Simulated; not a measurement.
**What a change does: single-point calculation on C4H6MoO4S4**

System: C4H6MoO4S4 (cis-MoO2(S2COMe)2), charge +1, multiplicity 2.
Method of the first run: UKS PBE0-D4/def2-TZVP.

The geometry comes from this level: PBE-D4/def2-SVP. Text and figures count atoms from 1; the logs count them from 0 in places.

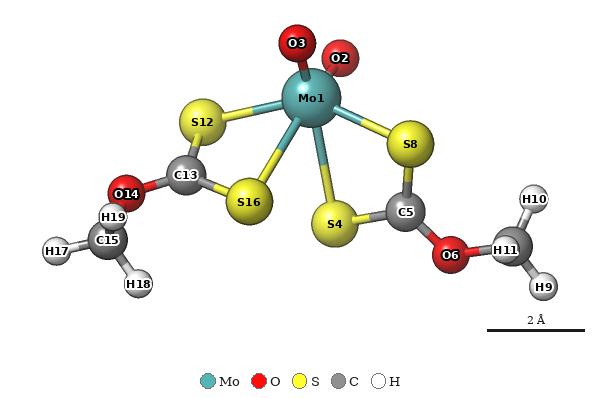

Fig. 1: The structure (ball-and-stick view, seen at a tilt; atoms are numbered from 1 in the order of the input). Sticks mark near contacts.

## Input, the first run
```yaml
crystal:
  periodic: [false, false, false]
  atoms:
    - {symbol: Mo, position_ang: [0.615438, -0.272737, 1.975554]}
    - {symbol: O, position_ang: [-0.168831, -0.465064, 3.457721]}
    - {symbol: O, position_ang: [2.242907, 0.076264, 2.272565]}
    - {symbol: S, position_ang: [-1.593831, -0.198630, 0.312559]}
    - {symbol: C, position_ang: [-1.398582, 1.512109, 0.537351]}
    - {symbol: O, position_ang: [-2.357705, 2.282051, 0.118579]}
    - {symbol: C, position_ang: [-2.304320, 3.720240, 0.337964]}
    - {symbol: S, position_ang: [0.042334, 2.071469, 1.284685]}
    - {symbol: H, position_ang: [-3.279584, 4.103713, -0.005826]}
    - {symbol: H, position_ang: [-2.152427, 3.925682, 1.416788]}
    - {symbol: H, position_ang: [-1.477486, 4.149671, -0.262268]}
    - {symbol: S, position_ang: [0.583431, -2.669972, 1.326050]}
    - {symbol: C, position_ang: [1.063066, -2.281575, -0.281331]}
    - {symbol: O, position_ang: [1.477262, -3.257995, -1.032213]}
    - {symbol: C, position_ang: [1.866044, -3.042157, -2.416782]}
    - {symbol: S, position_ang: [0.956596, -0.632574, -0.808535]}
    - {symbol: H, position_ang: [2.024870, -4.051714, -2.831477]}
    - {symbol: H, position_ang: [1.055678, -2.512729, -2.955777]}
    - {symbol: H, position_ang: [2.805151, -2.456041, -2.445589]}
basis:
  gaussian: {orbitals: def2-TZVP, fitting: {mean_field: def2-universal-jkfit}, initial_orbitals: start.molden}
total_charge: 1
magnetization: {spin_polarized: true, initial_magnetization: 1}
hamiltonian: {xc: pbe0, dispersion: d4}
scf: {omitted_lower_state_checks: [starts]}
output: {orbitals: {seedname: orbitals}}
```

Launched with:
```bash
dft run in.yaml --threads 2 --pin off --events-out ev --progress --plain --max-ram 32768MiB --backend cuda --devices 0, --max-vram 18GiB
```

Hardware: 2 CPU threads, shared host.

## Output (the first run)
```
Functional definition: PBE0
  parameter a = 0.25
  parameter kappa = 0.804
  parameter beta = 0.06672455060314922
  exchange = (1 - a)*pbe_x(kappa = kappa, mu = beta*pi^2/3) + a*exact_x
  correlation = pbe_c(beta = beta)
these checks for a lower state are left out or cut short: starts
1483 factors; integrals over basis functions are off by at most 1.2e0 eV
mean field evaluation 1: about -57594.7982 eV, gradient 1.9e2 eV
mean field evaluation 2: about -57604.2771 eV, gradient 9.3e0 eV
mean field evaluation 4: about -57604.6732 eV, gradient 4.0e-1 eV
mean field evaluation 8: about -57604.6772 eV, gradient 2.7e-5 eV
mean field -57604.67724764 eV, -2116.9328429980 hartree, gradient 2.7e-5 eV, S^2 0.757644; 0 other end points of the search recorded, 0 dependent functions left out
reference -57604.67729747 eV, -2116.9328448292 hartree; 70, 69 occupied and 402, 403 virtual orbitals, 1483 factors
Total energy: -57605.46474659 eV, -2116.9617830509 hartree
Checks for a lower state left out: starts
```

For the second run the input was changed thus:
```diff
-hamiltonian: {xc: pbe0, dispersion: d4}
+hamiltonian: {xc: pbe, dispersion: d4}
```

What does this change do to the results?

The total energies belong to different models, so their difference says nothing on which is more stable or more accurate. The HOMO goes from −11.52 to −10.29 eV. The LUMO goes from −9.02 to −9.63 eV.

## Output (the second run)
```
Functional definition: PBE
  parameter kappa = 0.804
  parameter beta = 0.06672455060314922
  exchange = pbe_x(kappa = kappa, mu = beta*pi^2/3)
  correlation = pbe_c(beta = beta)
these checks for a lower state are left out or cut short: starts
1483 factors; integrals over basis functions are off by at most 1.2e0 eV
mean field evaluation 1: about -57603.6174 eV, gradient 1.4e1 eV
mean field evaluation 2: about -57604.0067 eV, gradient 5.1e-1 eV
mean field evaluation 4: about -57604.0124 eV, gradient 7.0e-2 eV
mean field -57604.01244166 eV, -2116.9084118292 hartree, gradient 7.2e-5 eV, S^2 0.753179; 0 other end points of the search recorded, 0 dependent functions left out
reference -57604.01251045 eV, -2116.9084143570 hartree; 70, 69 occupied and 402, 403 virtual orbitals, 1483 factors
Total energy: -57604.91957116 eV, -2116.9417482233 hartree
Checks for a lower state left out: starts
```

## The two runs side by side

| quantity | the first run | the second run |
| --- | --- | --- |
| outcome | converged | converged |
| total energy (hartree) | −2116.961783 | −2116.941748 |
| HOMO (eV) | −11.52 | −10.29 |
| LUMO (eV) | −9.02 | −9.63 |
| ⟨S²⟩ | 0.758 | 0.753 |
| basis functions | 472 | 472 |
| wall time (shared host) | 8.5 s | 7.5 s |

Hardware for the timed runs behind this: one NVIDIA H100 GPU, with 2 threads of AMD EPYC 7R13. The machines and some GPUs were shared with other jobs. The program was a development build.
